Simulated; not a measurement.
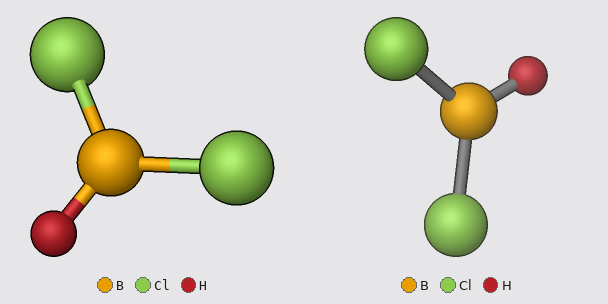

The picture comes from a calculation with the program.

The same structure drawn twice, from different directions.

What does the picture show?

Formula BCl₂H. The point group is C2v. All atoms lie on one plane. Coordination: 1 B trigonal planar.

Run time: the PBE0-D4/def2-TZVP relaxation behind this (4 atoms in its input) needed 5.5 s of wall time on 4 threads of Intel Xeon at 2.5 GHz. The host was shared, so the time is rough. The program was a development build.
